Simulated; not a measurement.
# A CaO/NaF heterostructure: alignment and tunnelling, part 4 of 5

Is the second crystal in CaO/NaF a barrier for electrons, for holes, or both? The lead is CaO rock salt(001) and the layer set into it NaF rock salt(001), on a common net of side 3.323 Å (-2.7 % and +0.0 % against typed lattice constants near PBE's). Layer spacings come from each crystal relaxed along the normal on that net, and the joins take the mean spacing. The first steps treat the bulk crystals alone.

PBE DFT, plane waves, PAW files (the session's first sound run).

So far. Step 8 (T(E) of the stack, stack CaO 8 / NaF 5, barrier …): At the listed wavevectors the lead's channels close after -0.06 eV and open again at +3.63 eV (grid energies). At +3.83 eV, 0.2 eV over the upper of these grid energies, the mean transmission is 5.3e-11, and at -0.26 eV it is 4.4e-6. In the worse lead the potential repeats within 0.7 meV, which the program lets pass.

## (11) Aligning the bands

This step: Band offsets by the line-up of averaged potentials, PBE DFT, plane waves, PAW files.

The middles of both crystals in the thickest stack are taken as bulk-like. The averaged potential there ties each bulk run's band edges to one scale.

Input file align.yaml:

```yaml
offset:
  left: { bulk: { run: CaO.run }, window: [6.727, 11.639], period: 2.4559 }
  right: { bulk: { run: NaF.run }, window: [24.909, 29.609], period: 2.3502 }
  interface: { run: b7.run, axis: 3 }
```

Launch:

```console
> dft align-bands align.yaml -- --threads 4 --pin off
```

Numbers of over 12 decimals in the logs are rounded to 6 here.

Output:

```text
valence offset -3.384 eV, conduction offset -0.869 eV (right less left)
  left: levels by pbe on the potential of pbe; from 6.73 to 11.64 Å its average varies by 0.0003 eV and climbs by -0.0000; the bulk's density to 0.00 %
  right: levels by pbe on the potential of pbe; from 24.91 to 29.61 Å its average varies by 0.0001 eV and climbs by -0.0001; the bulk's density to 0.00 %
  line-up +2.0245 eV
```

The job ended after 0.08 s (4 threads of Intel Xeon 6975P-C (Granite Rapids), shared host).

Numbers from this step:

| Property | Result |
| --- | --- |
| valence-band offset | -3.384 eV |
| conduction-band offset | -0.8686 eV |
| line-up of the mean potentials | 2.025 eV |
| climb of the potential across the left window | -4.88e-5 eV |
| climb of the potential across the right window | -5.86e-5 eV |

The valence offset is -3.38 eV. Inside the windows the averaged potential varies by 3.0e-4 eV at most, within the program's limit of 0.03 eV. By hand: the valence edge lies +4.090 eV from the mean potential in the first crystal and -1.319 eV in the second, and the means differ by +2.025 eV across the join, so the offset is (-1.319) − (+4.090) + (+2.025) = -3.384 eV.

## (12) The alignment as a diagram

This step: Band alignment, PBE DFT, plane waves, PAW files.

No new run: the edges on one scale.

Band alignment, in eV, zero at the valence edge of the left side:

```
           conduction bottom  valence top
CaO (PBE)               3.58         0.00
NaF (PBE)               2.71        -3.38
```

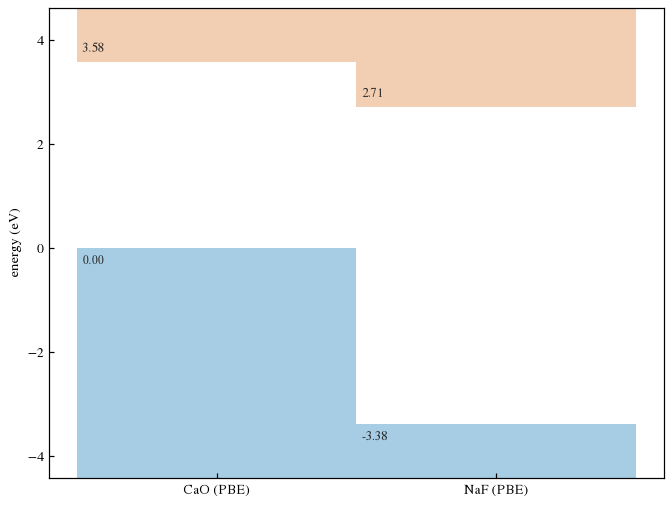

Band alignment. Shaded: valence and conduction bands.

## (13) Relaxation

This step: PBE DFT, plane waves, PAW files.

The stack is relaxed at a fixed cell, since the spacings at the joins were only estimated. The total length stays as laid. The atoms in the middle of the lead are held.

Input file input.yaml:

```yaml
crystal:
  lattice:
    - [3.323, 0.0, 0.0]
    - [0.0, 3.323, 0.0]
    - [1.6615, 1.6615, 36.0986054349]
  atoms:
    - { symbol: O, position: [0.0, 0.0, 0.0] }
    - { symbol: Ca, position: [0.5, 0.5, 0.0] }
    - { symbol: O, position: [0.4659834279, 0.4659834279, 0.0680331442] }
    - { symbol: Ca, position: [-0.0340165721, -0.0340165721, 0.0680331442] }
    - { symbol: O, position: [-0.0680331442, -0.0680331442, 0.1360662883] }
    - { symbol: Ca, position: [0.4319668558, 0.4319668558, 0.1360662883] }
    - { symbol: O, position: [0.3979502838, 0.3979502838, 0.2040994325] }
    - { symbol: Ca, position: [-0.1020497162, -0.1020497162, 0.2040994325] }
    - { symbol: O, position: [-0.1360662883, -0.1360662883, 0.2721325766] }
    - { symbol: Ca, position: [0.3639337117, 0.3639337117, 0.2721325766] }
    - { symbol: O, position: [0.3299171396, 0.3299171396, 0.3401657208] }
    - { symbol: Ca, position: [-0.1700828604, -0.1700828604, 0.3401657208] }
    - { symbol: O, position: [-0.2040994325, -0.2040994325, 0.408198865] }
    - { symbol: Ca, position: [0.2959005675, 0.2959005675, 0.408198865] }
    - { symbol: O, position: [0.2618839954, 0.2618839954, 0.4762320091] }
    - { symbol: Ca, position: [-0.2381160046, -0.2381160046, 0.4762320091] }
    - { symbol: F, position: [-0.2714005351, -0.2714005351, 0.5428010703] }
    - { symbol: Na, position: [0.2285994649, 0.2285994649, 0.5428010703] }
    - { symbol: F, position: [0.1960469758, 0.1960469758, 0.6079060484] }
    - { symbol: Na, position: [-0.3039530242, -0.3039530242, 0.6079060484] }
    - { symbol: F, position: [-0.3365055132, -0.3365055132, 0.6730110265] }
    - { symbol: Na, position: [0.1634944868, 0.1634944868, 0.6730110265] }
    - { symbol: F, position: [0.1309419977, 0.1309419977, 0.7381160046] }
    - { symbol: Na, position: [-0.3690580023, -0.3690580023, 0.7381160046] }
    - { symbol: F, position: [-0.4016104913, -0.4016104913, 0.8032209827] }
    - { symbol: Na, position: [0.0983895087, 0.0983895087, 0.8032209827] }
    - { symbol: F, position: [0.0658370196, 0.0658370196, 0.8683259608] }
    - { symbol: Na, position: [-0.4341629804, -0.4341629804, 0.8683259608] }
    - { symbol: F, position: [-0.4667154694, -0.4667154694, 0.9334309389] }
    - { symbol: Na, position: [0.0332845306, 0.0332845306, 0.9334309389] }
kpoints:
  mp_grid: { grid: [8, 8, 1] }
scf:
  occupations: { method: fixed }
  max_iter: 120
hamiltonian:
  xc: pbe
relax:
  f_tol: 0.03
  max_steps: 40
  constraints: [{ sites: [2, 3, 4, 5, 6, 7, 8, 9, 10, 11, 12, 13] }]
output:
  forces: true
```

Launch:

```console
> dft run input.yaml --threads 4 --pin off --max-ram 10240MiB --backend cpu --events-out ev --progress --plain --runs-dir out
```

Output:

```text
[...]
Crystal: 30 atoms, lattice volume = 398.613 Å³
Basis set: ecut = 420 eV, 7829 PW (Γ), exchange–correlation on 48×48×486 points (8 copies of the dense FFT grid, shifted against one another)
Bands: 150, of which v1, the nominal top of the filled ones, is band 120 counted from 1 (119 counted from 0)
Symmetry: 4 space group operations
k-points: 21 of 64
[...]
SCF iter   1: F=—  HF=-35183.402710 eV  |F-HF|=—  |Δ(HF+E_count)|=         —  Δρ=9.59e-4  dr2=8.09e-2  ethr=1.77e-3  ⟨swp⟩=6.0  Hψ=11411  notcnv=0  defer=566
[...]
SCF iter   6: F=-35183.371671 eV  HF=-35183.371680 eV  |F-HF|=9.53e-6  |Δ(HF+E_count)|=   1.16e-5  Δρ=7.61e-5  dr2=1.79e-5  ethr=9.37e-9  ⟨swp⟩=4.2  Hψ=9126  notcnv=0
SCF 1 converged in 6 iterations: F = -35183.371671 eV  dr2 = 1.79e-5
[...]
relax step   1: F+E_penalty+E_count = -35183.37167051 eV  Δ(F+E_penalty+E_count) = +0.000e0 eV  max|allowed force component| = 1.557e-1 eV/Å  Δτ_max = 0.0000 Å  (6 SCF iters, dr2 threshold 2.25e-5 eV, accepted)
[...]
SCF iter   6: F=-35183.379334 eV  HF=-35183.379334 eV  |F-HF|=2.02e-7  |Δ(HF+E_count)|=   7.05e-7  Δρ=1.19e-5  dr2=3.77e-7  ethr=6.31e-10  ⟨swp⟩=3.7  Hψ=8536  notcnv=0
SCF 2 converged in 6 iterations: F = -35183.379334 eV  dr2 = 3.77e-7
relax step   2: F+E_penalty+E_count = -35183.37933366 eV  Δ(F+E_penalty+E_count) = -7.663e-3 eV  max|allowed force component| = 4.427e-2 eV/Å  Δτ_max = 0.0195 Å  (6 SCF iters, dr2 threshold 1.52e-6 eV, accepted)
SCF iter   1: F=—  HF=-35183.382032 eV  |F-HF|=—  |Δ(HF+E_count)|=         —  Δρ=9.44e-4  dr2=4.37e-3  ethr=1.57e-5  ⟨swp⟩=4.9  Hψ=5317  notcnv=0  defer=588
[...]
SCF iter   7: F=-35183.380663 eV  HF=-35183.380663 eV  |F-HF|=7.90e-9  |Δ(HF+E_count)|=   1.03e-8  Δρ=2.98e-6  dr2=2.24e-8  ethr=4.17e-11  ⟨swp⟩=4.0  Hψ=8536  notcnv=0
SCF 3 converged in 7 iterations: F = -35183.380663 eV  dr2 = 2.24e-8
relax step   3: F+E_penalty+E_count = -35183.38066333 eV  Δ(F+E_penalty+E_count) = -1.330e-3 eV  max|allowed force component| = 8.284e-3 eV/Å  Δτ_max = 0.0099 Å  (7 SCF iters, accepted)
SCF converged after 7 iterations
Free energy (F): -35183.380663 eV
[...]
Internal energy: -35183.380663 eV  (E = F + TS)
E sigma→0 (E₀):  -35183.380663 eV
Fermi energy:    6.147922 eV
[...]
--- Forces (eV/Å), atoms counted from 1 ---
  atom   1  O      0.00000048     0.00000048     0.00808342
  atom   2  Ca     0.00000111     0.00000111    -0.00828447
  atom   3  O      0.00000019     0.00000019    -0.02022887
  atom   4  Ca     0.00000027     0.00000027     0.03595358
  atom   5  O      0.00000066     0.00000066     0.00965945
  atom   6  Ca    -0.00000001    -0.00000001     0.00361539
  atom   7  O      0.00000044     0.00000044    -0.00093153
  atom   8  Ca     0.00000005     0.00000005    -0.00014412
  atom   9  O     -0.00000044    -0.00000044     0.00093153
  atom  10  Ca    -0.00000005    -0.00000005     0.00014412
  atom  11  O     -0.00000066    -0.00000066    -0.00965945
  atom  12  Ca     0.00000001     0.00000001    -0.00361539
  atom  13  O     -0.00000019    -0.00000019     0.02022887
  atom  14  Ca    -0.00000027    -0.00000027    -0.03595358
  atom  15  O     -0.00000048    -0.00000048    -0.00808342
  atom  16  Ca    -0.00000111    -0.00000111     0.00828447
  atom  17  F     -0.00000019    -0.00000019     0.00119089
  atom  18  Na     0.00000040     0.00000040     0.00768586
  atom  19  F      0.00000045     0.00000045     0.00324001
  atom  20  Na    -0.00000028    -0.00000028     0.00290280
  atom  21  F      0.00000013     0.00000013     0.00166399
  atom  22  Na    -0.00000026    -0.00000026    -0.00140268
  atom  23  F      0.00000000    -0.00000000     0.00000000
  atom  24  Na    -0.00000000    -0.00000000    -0.00000000
  atom  25  F     -0.00000013    -0.00000013    -0.00166399
  atom  26  Na     0.00000026     0.00000026     0.00140268
  atom  27  F     -0.00000045    -0.00000045    -0.00324001
  atom  28  Na     0.00000028     0.00000028    -0.00290280
  atom  29  F      0.00000019     0.00000019    -0.00119089
  atom  30  Na    -0.00000040    -0.00000040    -0.00768586
  max |Σ_I F_I| component: 1.73e-18 eV/Å
--- Relaxed structure (3 steps of the walk, 3 accepted, 0 SCFs on fresh bases) ---
  F+E_penalty+E_count = -35183.38066333 eV   max|allowed force component| = 8.284e-3 eV/Å
  atoms:
    - { symbol: O, position: [-0.000406993, -0.000406993, 0.000814133] }
    - { symbol: Ca, position: [0.499660, 0.499660, 0.000680752] }
    - { symbol: O, position: [0.46598342792, 0.46598342792, 0.068033] }
    - { symbol: Ca, position: [-0.034017, -0.034017, 0.068033] }
    - { symbol: O, position: [-0.068033, -0.068033, 0.13606628833] }
    - { symbol: Ca, position: [0.431966855845, 0.431966855845, 0.13606628833] }
    - { symbol: O, position: [0.397950, 0.397950, 0.20409943253] }
    - { symbol: Ca, position: [-0.102050, -0.102050, 0.20409943253] }
    - { symbol: O, position: [-0.136066, -0.136066, 0.27213257663] }
    - { symbol: Ca, position: [0.363933711695, 0.363933711695, 0.27213257663] }
    - { symbol: O, position: [0.329917, 0.329917, 0.340166] }
    - { symbol: Ca, position: [-0.170083, -0.170083, 0.340166] }
    - { symbol: O, position: [-0.204099, -0.204099, 0.40819886498] }
    - { symbol: Ca, position: [0.29590056752, 0.29590056752, 0.40819886498] }
    - { symbol: O, position: [0.262291, 0.262291, 0.475418] }
    - { symbol: Ca, position: [-0.237776, -0.237776, 0.475551] }
    - { symbol: F, position: [-0.271633, -0.271633, 0.543265] }
    - { symbol: Na, position: [0.228637, 0.228637, 0.542724] }
    - { symbol: F, position: [0.195972, 0.195972, 0.608055] }
    - { symbol: Na, position: [-0.304079, -0.304079, 0.608156] }
    - { symbol: F, position: [-0.336556, -0.336556, 0.673111] }
    - { symbol: Na, position: [0.163448, 0.163448, 0.673102] }
    - { symbol: F, position: [0.130942, 0.130942, 0.73811600458] }
    - { symbol: Na, position: [-0.369058, -0.369058, 0.73811600458] }
    - { symbol: F, position: [-0.401560, -0.401560, 0.803121] }
    - { symbol: Na, position: [0.098436, 0.098436, 0.803130] }
    - { symbol: F, position: [0.065912, 0.065912, 0.868177] }
    - { symbol: Na, position: [-0.434037, -0.434037, 0.868076] }
    - { symbol: F, position: [-0.466483, -0.466483, 0.932967] }
    - { symbol: Na, position: [0.033247, 0.033247, 0.933508] }
```

It took 36 s on 4 threads; peak memory 1.8 GiB; 2.3 min of CPU time.

Step by step:

```
step  energy less that of the first step (eV)  largest force component (eV/Å)
   1                                   0.0000                          0.1557
   2                                  -0.0077                          0.0443
   3                                  -0.0090                          0.0083
```

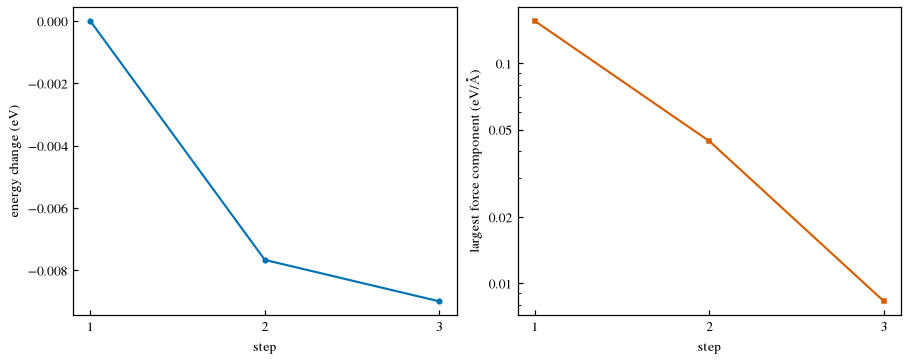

Energy and largest force along the relaxation.

The atoms that moved most (Å):

```
atom     dx     dy      dz  length
  O1  0.000  0.000   0.029   0.029
 O15  0.000  0.000  -0.029   0.029
 Ca2  0.000  0.000   0.025   0.025
Ca16  0.000  0.000  -0.025   0.025
 F29  0.000  0.000  -0.017   0.017
 F17  0.000  0.000   0.017   0.017
Na28  0.000  0.000  -0.009   0.009
Na20  0.000  0.000   0.009   0.009
```

Numbers from this step:

- free energy: -35183.3807 eV
- Fermi energy: 6.148 eV

The largest force component on a free atom ends at 0.0083 eV/Å.

## (14) T(E) with relaxed joins, stack CaO 8 / NaF 7, barrier thickness 16.5 Å

This step: PBE DFT, plane waves, PAW files; ballistic transmission by layer matching, the first crystal as both leads.

T(E) again on the relaxed positions.

Input file input.yaml:

```yaml
crystal:
  lattice:
    - [3.323, 0.0, 0.0]
    - [0.0, 3.323, 0.0]
    - [1.6615, 1.6615, 36.0986054349]
  atoms:
    - { symbol: O, position: [-0.0004069926, -0.0004069926, 0.0008141325] }
    - { symbol: Ca, position: [0.4996596709, 0.4996596709, 0.0006807519] }
    - { symbol: O, position: [0.4659834279, 0.4659834279, 0.0680331442] }
    - { symbol: Ca, position: [-0.0340165721, -0.0340165721, 0.0680331442] }
    - { symbol: O, position: [-0.0680331442, -0.0680331442, 0.1360662883] }
    - { symbol: Ca, position: [0.4319668558, 0.4319668558, 0.1360662883] }
    - { symbol: O, position: [0.3979502837, 0.3979502837, 0.2040994325] }
    - { symbol: Ca, position: [-0.1020497163, -0.1020497163, 0.2040994325] }
    - { symbol: O, position: [-0.1360662883, -0.1360662883, 0.2721325766] }
    - { symbol: Ca, position: [0.3639337117, 0.3639337117, 0.2721325766] }
    - { symbol: O, position: [0.3299171396, 0.3299171396, 0.3401657208] }
    - { symbol: Ca, position: [-0.1700828604, -0.1700828604, 0.3401657208] }
    - { symbol: O, position: [-0.2040994325, -0.2040994325, 0.408198865] }
    - { symbol: Ca, position: [0.2959005675, 0.2959005675, 0.408198865] }
    - { symbol: O, position: [0.262290988, 0.262290988, 0.4754178766] }
    - { symbol: Ca, position: [-0.2377756755, -0.2377756755, 0.4755512572] }
    - { symbol: F, position: [-0.2716332265, -0.2716332265, 0.5432651417] }
    - { symbol: Na, position: [0.2286372848, 0.2286372848, 0.5427242571] }
    - { symbol: F, position: [0.1959719463, 0.1959719463, 0.6080545519] }
    - { symbol: Na, position: [-0.3040786723, -0.3040786723, 0.6081557003] }
    - { symbol: F, position: [-0.3365558522, -0.3365558522, 0.673110713] }
    - { symbol: Na, position: [0.1634483358, 0.1634483358, 0.6731022672] }
    - { symbol: F, position: [0.1309419977, 0.1309419977, 0.7381160046] }
    - { symbol: Na, position: [-0.3690580023, -0.3690580023, 0.7381160046] }
    - { symbol: F, position: [-0.4015601524, -0.4015601524, 0.8031212962] }
    - { symbol: Na, position: [0.0984356597, 0.0984356597, 0.8031297419] }
    - { symbol: F, position: [0.0659120491, 0.0659120491, 0.8681774572] }
    - { symbol: Na, position: [-0.4340373322, -0.4340373322, 0.8680763089] }
    - { symbol: F, position: [-0.466482778, -0.466482778, 0.9329668674] }
    - { symbol: Na, position: [0.0332467106, 0.0332467106, 0.9335077521] }
kpoints:
  mp_grid: { grid: [8, 8, 1] }
scf:
  occupations: { method: fixed }
  max_iter: 120
hamiltonian:
  xc: pbe
output:
  eigenvalues: true
  dos: null
  transmission:
    leads: [[6, 8]]
    kpoints: [[0.0, 0.0], [0.5, 0.5]]
    e_range: [-1.5, 5.6]
    de: 0.09
  write_potential: true
  write_density: true
  volumetric_format: npy
checkpoint:
  write: relaxed.run
  compress: false
  write_wavefunctions: false
```

Output:

```text
Warning: the atoms were moved onto the symmetric positions of the space group found under crystal.symmetry.tolerance 1.0e-5 (fractional; no operation is sought that the atoms, as they stand in a round, miss by more than twice it, and no atom is moved by as much as it), and the run uses the moved positions. Before a round's move an operation carried an atom to 7.73e-6 Å from where it should land, the largest such dist [...]
[...]
Crystal: 30 atoms, lattice volume = 398.613 Å³
Basis set: ecut = 420 eV, 7829 PW (Γ)
Bands: 150, of which v1, the nominal top of the filled ones, is band 120 counted from 1 (119 counted from 0)
Symmetry: 4 space group operations
k-points: 21 of 64
[...]
SCF iter   1: F=—  HF=-35183.407173 eV  |F-HF|=—  |Δ(HF+E_count)|=         —  Δρ=9.11e-4  dr2=6.83e-2  ethr=1.77e-3  ⟨swp⟩=5.2  Hψ=11507  notcnv=0  defer=555
[...]
SCF iter   9: F=-35183.381950 eV  HF=-35183.381950 eV  |F-HF|=3.45e-8  |Δ(HF+E_count)|=   1.73e-8  Δρ=3.55e-6  dr2=4.40e-8  ethr=4.17e-11  ⟨swp⟩=17.4  Hψ=18313  notcnv=0
SCF 1 converged in 9 iterations: F = -35183.381950 eV  dr2 = 4.40e-8
[...]
transmission: 12 of 116 steps passed
transmission: 28 of 116 steps passed
[...]
transmission: 116 of 116 steps passed
SCF converged after 9 iterations
Free energy (F): -35183.381950 eV
[...]
Internal energy: -35183.381950 eV  (E = F + TS)
E sigma→0 (E₀):  -35183.381950 eV
Fermi energy:    6.147714 eV
[...]
--- Band table (eV; the first three rows and the last of 21) ---
  k-point 0: bands = [... 116 lower, 6.1202, 6.1202, 6.1477, 6.1477, 9.1768, 9.6269, 9.9078, 10.0507, ... 26 higher]
  k-point 1: bands = [... 116 lower, 5.8755, 5.8876, 5.9276, 5.9498, 9.5239, 9.9432, 10.3660, 10.4963, ... 26 higher]
  k-point 2: bands = [... 116 lower, 5.4880, 5.5076, 5.5190, 5.6638, 10.4283, 10.7683, 11.2796, 11.4762, ... 26 higher]
  k-point 20: bands = [... 116 lower, 5.6311, 5.6313, 5.7237, 5.7237, 9.8771, 9.8772, 10.2902, 10.2902, ... 26 higher]
--- Transmission ---
  basis      : 97 plane waves across, 58 finite elements along
  points     : 2, as listed
[...]
channels       : 0.000000e0 a spin
[...]
slowest decay  : 0.2876 /Å at (0.0000, 0.0000)
  junction   : crystal 0 to crystal 0, 8.82 to 42.46 Å
    transmission   : 0.000000e0 a spin
[...]
```

It took 30 s on 4 threads; peak memory 1.9 GiB; 1.7 min of CPU time.

This step gave:

```yaml
free_energy: -35183.3820 eV
gap_on_the_k_mesh: 3.029 eV
potential_step_in_the_lower_lead: 2.6 meV
```

One spin. The transmission, mean over the listed wavevectors by energy, zero at the highest filled level on the SCF mesh:

```
energy (eV)  transmission, mean over the listed wavevectors
     -1.500                                          5.4e-8
     -0.960                                          1.1e-7
     -0.510                                          6.4e-8
      0.030                                               0
      0.480                                               0
      1.020                                               0
      1.470                                               0
      2.010                                               0
      2.460                                               0
      3.000                                               0
      3.540                                               0
      3.990                                         4.2e-15
      4.530                                         8.4e-15
      4.980                                           0.160
      5.520                                           0.451
```

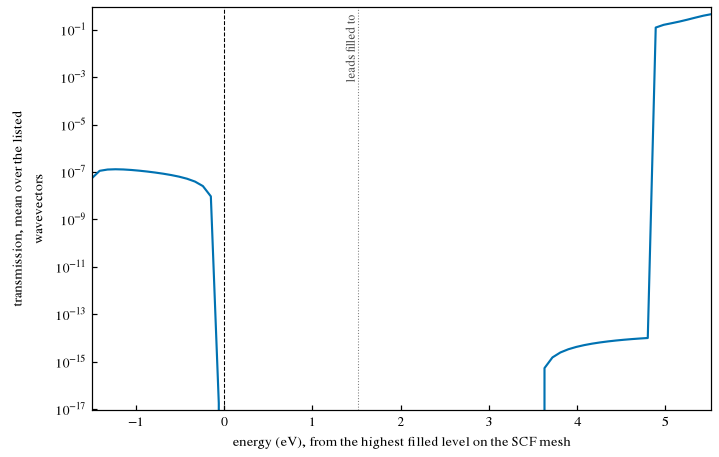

Transmission, mean over the listed wavevectors, plotted against energy.

At the listed wavevectors the lead's channels close after -0.06 eV and open again at +3.63 eV (grid energies). At +3.83 eV, 0.2 eV over the upper of these grid energies, the mean transmission is 2.7e-15, and at -0.26 eV it is 2.9e-8. In the worse lead the potential repeats within 2.6 meV, which the program lets pass.

## (15) Band offsets on the relaxed joins

This step: Band offsets by the line-up of averaged potentials, PBE DFT, plane waves, PAW files.

The spacings at the joins set the interface dipole, so the alignment is repeated on the relaxed stack.

Input file align.yaml:

```yaml
offset:
  left: { bulk: { run: CaO.run }, window: [6.727, 11.639], period: 2.4559 }
  right: { bulk: { run: NaF.run }, window: [24.909, 29.609], period: 2.3502 }
  interface: { run: relaxed.run, axis: 3 }
```

Launch:

```console
> dft align-bands align.yaml -- --threads 4 --pin off
```

Output:

```text
valence offset -3.249 eV, conduction offset -0.734 eV (right less left)
[...]
line-up +2.1590 eV
```

Wall time 0.08 s (4 threads).

This step gave:

| Quantity | Value |
| --- | --- |
| valence-band offset | -3.249 eV |
| conduction-band offset | -0.7342 eV |
| line-up of the mean potentials | 2.159 eV |
| climb of the potential across the left window | -6.10e-4 eV |
| climb of the potential across the right window | -0.001541 eV |

The valence offset is -3.25 eV. Inside the windows the averaged potential varies by 0.019 eV at most, within the program's limit of 0.03 eV. By hand: the valence edge lies +4.090 eV from the mean potential in the first crystal and -1.319 eV in the second, and the means differ by +2.159 eV across the join, so the offset is (-1.319) − (+4.090) + (+2.159) = -3.249 eV.

(Part 4 of 5 ends here.)

[Logs are printed without paths, hosts, clocks, repeated set-up lines and the standing remarks that a program may print on its own settings, such as how far it seeks lower states.]

[Hosts, paths, dates, database ids (printed as entryN), source tags and the programs' standing remarks are cut or masked in the printed files.]
